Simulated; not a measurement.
**C62N defect cell: relaxing the atoms and single point**

The task, for C62N defect cell: 4 runs in a chain (relaxing the atoms and single point).

Computed with an electronic-structure code (DFT LDA, scalar-relativistic, plane waves, PAW, unless a step's input says otherwise).

## (1) The structure to begin with

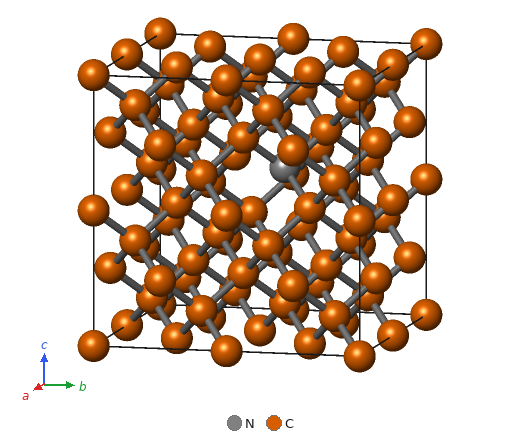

Start, viewed slightly off an axis; nitrogen grey, carbon orange. Atoms on the faces are drawn again on the opposite ones.

The input asks for a charge of -1 e on the cell.

As a file:

```
CELL_PARAMETERS angstrom
7.14000 0.00000 0.00000
0.00000 7.14000 0.00000
0.00000 0.00000 7.14000
ATOMIC_POSITIONS crystal
N 0.62500 0.62500 0.62500
C 0.62500 0.37500 0.37500
C 0.37500 0.62500 0.37500
C 0.37500 0.37500 0.62500
C 0.50000 0.25000 0.25000
C 0.50000 0.25000 0.75000
C 0.50000 0.75000 0.25000
C 0.50000 0.75000 0.75000
C 0.25000 0.50000 0.25000
C 0.25000 0.50000 0.75000
C 0.75000 0.50000 0.25000
C 0.75000 0.50000 0.75000
C 0.25000 0.25000 0.50000
C 0.25000 0.75000 0.50000
C 0.75000 0.25000 0.50000
C 0.75000 0.75000 0.50000
C 0.12500 0.62500 0.62500
C 0.62500 0.12500 0.62500
C 0.62500 0.62500 0.12500
C 0.12500 0.37500 0.37500
C 0.62500 0.37500 0.87500
C 0.62500 0.87500 0.37500
C 0.37500 0.12500 0.37500
C 0.37500 0.62500 0.87500
C 0.87500 0.62500 0.37500
C 0.37500 0.37500 0.12500
C 0.37500 0.87500 0.62500
C 0.87500 0.37500 0.62500
C 0.00000 0.50000 0.50000
C 0.50000 0.00000 0.50000
C 0.50000 0.50000 0.00000
C 0.12500 0.12500 0.62500
C 0.12500 0.62500 0.12500
C 0.62500 0.12500 0.12500
C 0.12500 0.37500 0.87500
C 0.12500 0.87500 0.37500
C 0.62500 0.87500 0.87500
C 0.37500 0.12500 0.87500
C 0.87500 0.12500 0.37500
C 0.87500 0.62500 0.87500
C 0.37500 0.87500 0.12500
C 0.87500 0.37500 0.12500
C 0.87500 0.87500 0.62500
C 0.00000 0.25000 0.25000
C 0.00000 0.25000 0.75000
C 0.00000 0.75000 0.25000
C 0.00000 0.75000 0.75000
C 0.25000 0.00000 0.25000
C 0.25000 0.00000 0.75000
C 0.75000 0.00000 0.25000
C 0.75000 0.00000 0.75000
C 0.25000 0.25000 0.00000
C 0.25000 0.75000 0.00000
C 0.75000 0.25000 0.00000
C 0.75000 0.75000 0.00000
C 0.12500 0.12500 0.12500
C 0.12500 0.87500 0.87500
C 0.87500 0.12500 0.87500
C 0.87500 0.87500 0.12500
C 0.00000 0.00000 0.50000
C 0.00000 0.50000 0.00000
C 0.50000 0.00000 0.00000
C 0.00000 0.00000 0.00000
```

## (2) Ground state, relaxed

File input.yaml:

```yaml
crystal:
  lattice:
    - [7.14, 0.0, 0.0]
    - [0.0, 7.14, 0.0]
    - [0.0, 0.0, 7.14]
  atoms:
    - { symbol: "N", position: [0.625, 0.625, 0.625] }
    - { symbol: C, position: [0.625, 0.375, 0.375], spin: 0.666667 }
    - { symbol: C, position: [0.375, 0.625, 0.375], spin: 0.666667 }
    - { symbol: C, position: [0.375, 0.375, 0.625], spin: 0.666666 }
    - { symbol: C, position: [0.5, 0.25, 0.25] }
    - { symbol: C, position: [0.5, 0.25, 0.75] }
    - { symbol: C, position: [0.5, 0.75, 0.25] }
    - { symbol: C, position: [0.5, 0.75, 0.75] }
    - { symbol: C, position: [0.25, 0.5, 0.25] }
    - { symbol: C, position: [0.25, 0.5, 0.75] }
    - { symbol: C, position: [0.75, 0.5, 0.25] }
    - { symbol: C, position: [0.75, 0.5, 0.75] }
    - { symbol: C, position: [0.25, 0.25, 0.5] }
    - { symbol: C, position: [0.25, 0.75, 0.5] }
    - { symbol: C, position: [0.75, 0.25, 0.5] }
    - { symbol: C, position: [0.75, 0.75, 0.5] }
    - { symbol: C, position: [0.125, 0.625, 0.625] }
    - { symbol: C, position: [0.625, 0.125, 0.625] }
    - { symbol: C, position: [0.625, 0.625, 0.125] }
    - { symbol: C, position: [0.125, 0.375, 0.375] }
    - { symbol: C, position: [0.625, 0.375, 0.875] }
    - { symbol: C, position: [0.625, 0.875, 0.375] }
    - { symbol: C, position: [0.375, 0.125, 0.375] }
    - { symbol: C, position: [0.375, 0.625, 0.875] }
    - { symbol: C, position: [0.875, 0.625, 0.375] }
    - { symbol: C, position: [0.375, 0.375, 0.125] }
    - { symbol: C, position: [0.375, 0.875, 0.625] }
    - { symbol: C, position: [0.875, 0.375, 0.625] }
    - { symbol: C, position: [0.0, 0.5, 0.5] }
    - { symbol: C, position: [0.5, 0.0, 0.5] }
    - { symbol: C, position: [0.5, 0.5, 0.0] }
    - { symbol: C, position: [0.125, 0.125, 0.625] }
    - { symbol: C, position: [0.125, 0.625, 0.125] }
    - { symbol: C, position: [0.625, 0.125, 0.125] }
    - { symbol: C, position: [0.125, 0.375, 0.875] }
    - { symbol: C, position: [0.125, 0.875, 0.375] }
    - { symbol: C, position: [0.625, 0.875, 0.875] }
    - { symbol: C, position: [0.375, 0.125, 0.875] }
    - { symbol: C, position: [0.875, 0.125, 0.375] }
    - { symbol: C, position: [0.875, 0.625, 0.875] }
    - { symbol: C, position: [0.375, 0.875, 0.125] }
    - { symbol: C, position: [0.875, 0.375, 0.125] }
    - { symbol: C, position: [0.875, 0.875, 0.625] }
    - { symbol: C, position: [0.0, 0.25, 0.25] }
    - { symbol: C, position: [0.0, 0.25, 0.75] }
    - { symbol: C, position: [0.0, 0.75, 0.25] }
    - { symbol: C, position: [0.0, 0.75, 0.75] }
    - { symbol: C, position: [0.25, 0.0, 0.25] }
    - { symbol: C, position: [0.25, 0.0, 0.75] }
    - { symbol: C, position: [0.75, 0.0, 0.25] }
    - { symbol: C, position: [0.75, 0.0, 0.75] }
    - { symbol: C, position: [0.25, 0.25, 0.0] }
    - { symbol: C, position: [0.25, 0.75, 0.0] }
    - { symbol: C, position: [0.75, 0.25, 0.0] }
    - { symbol: C, position: [0.75, 0.75, 0.0] }
    - { symbol: C, position: [0.125, 0.125, 0.125] }
    - { symbol: C, position: [0.125, 0.875, 0.875] }
    - { symbol: C, position: [0.875, 0.125, 0.875] }
    - { symbol: C, position: [0.875, 0.875, 0.125] }
    - { symbol: C, position: [0.0, 0.0, 0.5] }
    - { symbol: C, position: [0.0, 0.5, 0.0] }
    - { symbol: C, position: [0.5, 0.0, 0.0] }
    - { symbol: C, position: [0.0, 0.0, 0.0] }
magnetization:
  spin_polarized: true
total_charge: -1
scf:
  occupations: { method: explicit, values: { up: [[1, 1, 1]], down: [[1, 0, 0]] } }
  n_extra_bands: 6
output:
  forces: true
  stress: false
  eigenvalues: true
kpoints:
  mp_grid: { grid: [1, 1, 1] }
hamiltonian:
  xc: lda
relax:
  f_tol: 0.02
  max_steps: 60
```

The run is started by

```
> dft run input.yaml --threads 4 --pin off --max-ram 8192MiB --backend cpu --events-out ev --progress --plain --runs-dir out
```

The log of the run, cut to the lines that bear on the results:

```text
Warning: RAYON_NUM_THREADS=4 ignored (pool sized by the plan → 4); use --threads N
scf.n_extra_bands = 6 over 128 filled bands (N_el = 254.0): the run solves 134 bands
[...]
Pseudopotentials: kind: paw
Pseudopotential: N, paw, valence charge 5, recommended cutoff 420 eV (normal), N.paw
Pseudopotential: C, paw, valence charge 4, recommended cutoff 420 eV (normal), C.paw
Functional definition: SPW92
[...]
Crystal: 63 atoms, lattice volume = 363.994 Å³
Basis set: ecut = 420 eV, 7123 PW (Γ)
Bands: 134, of which v1, the nominal top of the filled ones, is band 127 counted from 1 (126 counted from 0)
Symmetry: 2 space group operations
Space group: Cm (ITA 8), of the structure as read, at distance tolerance 7.1e-5 Å
k-points: 1
[...]
    - { symbol: C, position: [0.7500020907024342, 0.7500020907024342, 0.0014764291643246839] }
    - { symbol: C, position: [0.12505780259375862, 0.12505780259375862, 0.12505779737790518] }
    - { symbol: C, position: [0.1258841668794198, 0.8745940909441104, 0.8745940905453508] }
    - { symbol: C, position: [0.8745940909441104, 0.1258841668794198, 0.8745940905453508] }
    - { symbol: C, position: [0.874594097181327, 0.874594097181327, 0.12588416403726452] }
    - { symbol: C, position: [-0.00012664026293513354, -0.00012664026293513357, 0.4999833216944423] }
    - { symbol: C, position: [-0.0001266473271417602, 0.49998333607338, -0.00012665512073984907] }
    - { symbol: C, position: [0.49998333607338, -0.00012664732714176024, -0.00012665512073984907] }
    - { symbol: C, position: [6.290945615884581e-5, 6.29094561588458e-5, 6.290236075147514e-5] }
```

Wall time 15 s (4 threads of Arm Neoverse V1, shared host); peak memory 0.58 GiB.

The steps of the relaxation:

| step | energy from step 1 (eV/cell) | largest force component (eV/Å) |
| --- | --- | --- |
| 1 | 0.0000 | 2.0609 |
| 2 | -0.8711 | 1.0061 |
| 3 | -1.1331 | 0.2216 |
| 4 | -1.1466 | 0.0268 |
| 5 | -1.1469 | 0.0043 |

Step 1 is the start.

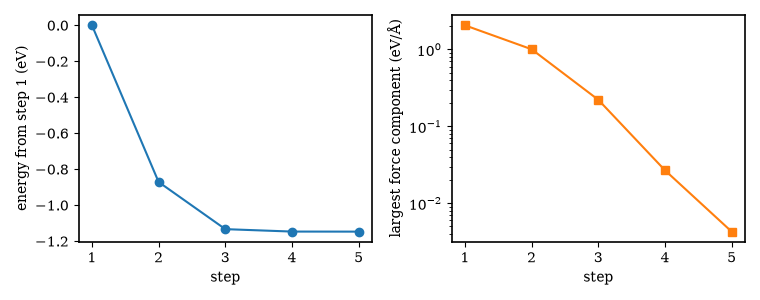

Energy and largest force along the relaxation.

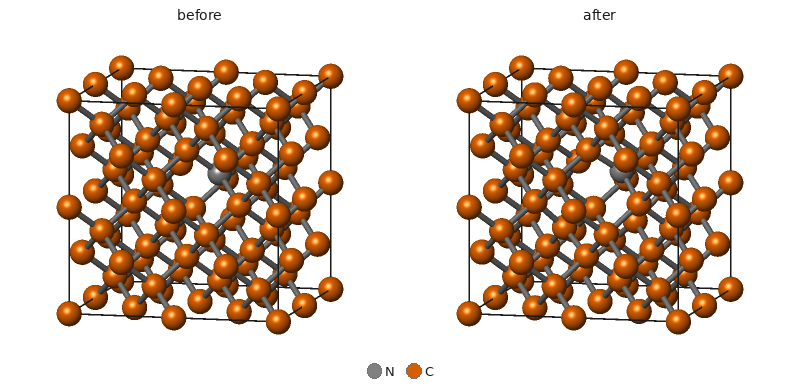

Before and after, at one scale.

## (3) Excited occupation at ground geometry

It takes the final geometry of step 2.

File input.yaml:

```yaml
crystal:
  lattice:
    - [7.14, 0.0, 0.0]
    - [0.0, 7.14, 0.0]
    - [0.0, 0.0, 7.14]
  atoms:
    - { symbol: "N", position: [0.6390585993, 0.6390585993, 0.6390586024] }
    - { symbol: C, position: [0.6337837534, 0.3633209741, 0.3633209788], spin: 0.666667 }
    - { symbol: C, position: [0.3633209741, 0.6337837534, 0.3633209788], spin: 0.666667 }
    - { symbol: C, position: [0.3633209745, 0.3633209745, 0.6337837529], spin: 0.666666 }
    - { symbol: C, position: [0.5013908619, 0.2502515899, 0.2502515996] }
    - { symbol: C, position: [0.4982386402, 0.2519132012, 0.7475433421] }
    - { symbol: C, position: [0.4982386516, 0.7475433459, 0.2519131982] }
    - { symbol: C, position: [0.5065056364, 0.7497417446, 0.7497417528] }
    - { symbol: C, position: [0.2502515899, 0.5013908619, 0.2502515996] }
    - { symbol: C, position: [0.2519132012, 0.4982386402, 0.7475433421] }
    - { symbol: C, position: [0.7475433459, 0.4982386516, 0.2519131982] }
    - { symbol: C, position: [0.7497417446, 0.5065056364, 0.7497417528] }
    - { symbol: C, position: [0.2502515882, 0.2502515882, 0.501390866] }
    - { symbol: C, position: [0.251913197, 0.7475433396, 0.49823865] }
    - { symbol: C, position: [0.7475433396, 0.251913197, 0.49823865] }
    - { symbol: C, position: [0.7497417622, 0.7497417622, 0.5065056393] }
    - { symbol: C, position: [0.1261239564, 0.6242325253, 0.6242325349] }
    - { symbol: C, position: [0.6242325253, 0.1261239564, 0.6242325349] }
    - { symbol: C, position: [0.6242325284, 0.6242325284, 0.1261239645] }
    - { symbol: C, position: [0.1253314178, 0.3752109235, 0.3752109283] }
    - { symbol: C, position: [0.6235110519, 0.3774819507, 0.872770824] }
    - { symbol: C, position: [0.6235110529, 0.8727708221, 0.3774819564] }
    - { symbol: C, position: [0.3752109235, 0.1253314178, 0.3752109283] }
    - { symbol: C, position: [0.3774819507, 0.6235110519, 0.872770824] }
    - { symbol: C, position: [0.8727708221, 0.6235110529, 0.3774819564] }
    - { symbol: C, position: [0.3752109267, 0.3752109267, 0.1253314293] }
    - { symbol: C, position: [0.3774819518, 0.8727708177, 0.6235110538] }
    - { symbol: C, position: [0.8727708177, 0.3774819518, 0.6235110538] }
    - { symbol: C, position: [-4.00551e-05, 0.4998844624, 0.4998844616] }
    - { symbol: C, position: [0.4998844624, -4.00551e-05, 0.4998844616] }
    - { symbol: C, position: [0.4998844619, 0.4998844619, -4.00451e-05] }
    - { symbol: C, position: [0.123439931, 0.123439931, 0.6239556117] }
    - { symbol: C, position: [0.1234399357, 0.6239556274, 0.1234399332] }
    - { symbol: C, position: [0.6239556274, 0.1234399357, 0.1234399332] }
    - { symbol: C, position: [0.1239261019, 0.3753412324, 0.8756077952] }
    - { symbol: C, position: [0.1239261064, 0.8756077947, 0.375341221] }
    - { symbol: C, position: [0.6252911209, 0.8766541664, 0.876654174] }
    - { symbol: C, position: [0.3753412324, 0.1239261019, 0.8756077952] }
    - { symbol: C, position: [0.8756077947, 0.1239261064, 0.375341221] }
    - { symbol: C, position: [0.8766541664, 0.6252911209, 0.876654174] }
    - { symbol: C, position: [0.37534123, 0.8756077915, 0.1239261047] }
    - { symbol: C, position: [0.8756077915, 0.37534123, 0.1239261047] }
    - { symbol: C, position: [0.8766541763, 0.8766541763, 0.6252911231] }
    - { symbol: C, position: [0.0001319311, 0.250095451, 0.2500954483] }
    - { symbol: C, position: [-0.0011770564, 0.2509802444, 0.7495625912] }
    - { symbol: C, position: [-0.0011770416, 0.7495625991, 0.2509802366] }
    - { symbol: C, position: [0.0014764287, 0.7500020836, 0.7500020894] }
    - { symbol: C, position: [0.250095451, 0.0001319311, 0.2500954483] }
    - { symbol: C, position: [0.2509802444, -0.0011770564, 0.7495625912] }
    - { symbol: C, position: [0.7495625991, -0.0011770416, 0.2509802366] }
    - { symbol: C, position: [0.7500020836, 0.0014764287, 0.7500020894] }
    - { symbol: C, position: [0.2500954453, 0.2500954453, 0.0001319363] }
    - { symbol: C, position: [0.2509802493, 0.7495625899, -0.0011770569] }
    - { symbol: C, position: [0.7495625899, 0.2509802493, -0.0011770569] }
    - { symbol: C, position: [0.7500020907, 0.7500020907, 0.0014764292] }
    - { symbol: C, position: [0.1250578026, 0.1250578026, 0.1250577974] }
    - { symbol: C, position: [0.1258841669, 0.8745940909, 0.8745940905] }
    - { symbol: C, position: [0.8745940909, 0.1258841669, 0.8745940905] }
    - { symbol: C, position: [0.8745940972, 0.8745940972, 0.125884164] }
    - { symbol: C, position: [-0.0001266403, -0.0001266403, 0.4999833217] }
    - { symbol: C, position: [-0.0001266473, 0.4999833361, -0.0001266551] }
    - { symbol: C, position: [0.4999833361, -0.0001266473, -0.0001266551] }
    - { symbol: C, position: [6.29095e-05, 6.29095e-05, 6.29024e-05] }
magnetization:
  spin_polarized: true
total_charge: -1
scf:
  occupations:
    method: explicit
    values: { up: [[1, 1, 1]], down: [[0, 0.5, 0.5]] }
  n_extra_bands: 6
output:
  forces: true
  stress: false
  eigenvalues: true
kpoints:
  mp_grid: { grid: [1, 1, 1] }
hamiltonian:
  xc: lda
```

The run is started by

```
> dft run input.yaml --threads 4 --pin off --max-ram 8192MiB --backend cpu --events-out ev --progress --plain --runs-dir out
```

The log of the run, cut to the lines that bear on the results:

```text
Warning: RAYON_NUM_THREADS=4 ignored (pool sized by the plan → 4); use --threads N
scf.n_extra_bands = 6 over 128 filled bands (N_el = 254.0): the run solves 134 bands
[...]
[... 4 set-up lines as earlier in the session ...]
[...]
Crystal: 63 atoms, lattice volume = 363.994 Å³
[...]
--- Forces (eV/Å), atoms counted from 1 ---
  atom   1  N     -0.14287730    -0.14287730    -0.14287886
  atom   2  C      1.12223236    -0.09503634    -0.09503712
  atom   3  C     -0.09503634     1.12223236    -0.09503712
  atom   4  C     -0.09503715    -0.09503715     1.12223187
  atom   5  C     -0.39363098     0.16355831     0.16355662
  atom   6  C     -0.49717242    -0.05858332    -0.10041224
  atom   7  C     -0.49717544    -0.10041419    -0.05858089
  atom   8  C     -0.52246351    -0.18299655    -0.18299770
[...]
--- Band table (eV) ---
[...]
```

Run time: 4.6 s. Hardware: 4 threads of Arm Neoverse V1, shared host; peak memory 0.57 GiB.

[end of part 1 of 3]
